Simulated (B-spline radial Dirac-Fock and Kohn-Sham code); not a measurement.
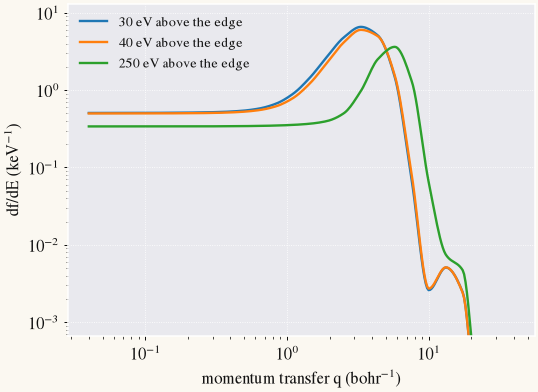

The generalised oscillator strength of one subshell against momentum transfer, at the energies in the key. It refers to neutral francium, O1 (5s) edge at 234.0 eV. Level of theory: first Born approximation, a Dirac–Hartree–Slater potential with a Latter tail, continuum alone (no white lines); calculated with a B-spline radial atomic code.

What is the optical limit 250 eV above the edge?

0.339 keV⁻¹.

Is there a maximum at finite q at 250 eV above the edge?

Yes, 3.62 keV⁻¹ near q = 5.8 bohr⁻¹.
